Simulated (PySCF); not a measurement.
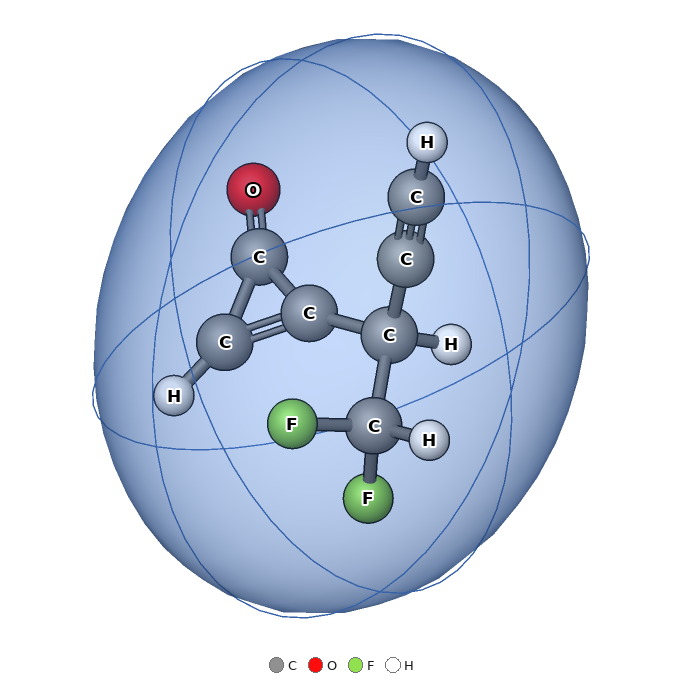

The ellipsoid shows the static dipole polarisability: its half-axes are proportional to the principal values. The geometry was computed by an optimisation with GFN2-xTB. No frequency run is at hand to confirm it as a minimum. Method: CAM-B3LYP/def2-SVPD (PySCF 2.14.0).

Question. How large and how anisotropic is the polarisability?

Answer. Principal values 60.9, 85.0, 91.5 bohr³; mean 79.1 bohr³ (11.72 Å³); anisotropy 27.9 bohr³, so the longest axis is 1.50 times the shortest.

The TDDFT CAM-B3LYP/def2-SVPD run behind this (14 atoms in its input) took 1.9 min of wall time on one thread (processor not recorded).
